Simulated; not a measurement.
# States layer by layer in F/Ag(110)

The density of states of F/Ag(110), projected onto the atoms of each layer (r²SCAN, 4 × 5 k-points in the plane). Symbols along the top name the layers, the dashed line is the Fermi level. The brightest or darkest 1 % of values share one colour.

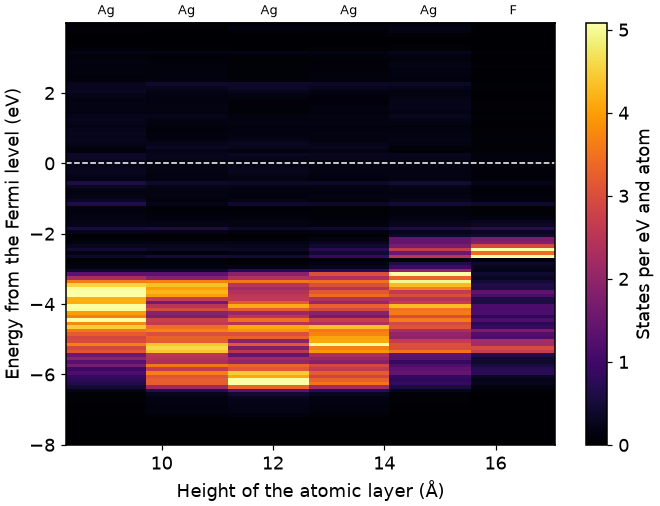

The filled F states in this window gather around −2.3 eV: 41 % of them lie within 0.75 eV of it. Within 1 eV of the Fermi level the Ag layer at 9.0 Å has the most states, 0.26 per eV and atom, and the F layer at 16.3 Å the fewest, 0.09. There is one F atom to 23.7 Å² of surface. F sits on the upper face alone. The lower face is bare.

Values given without a source come from calculations.

The run (relaxation of atoms and DOS, r2SCAN, Ag10F, 22 atoms, k-mesh 4×5×1, cutoff 500 eV) took 16 min on 4 threads of Arm Neoverse V1, shared host.
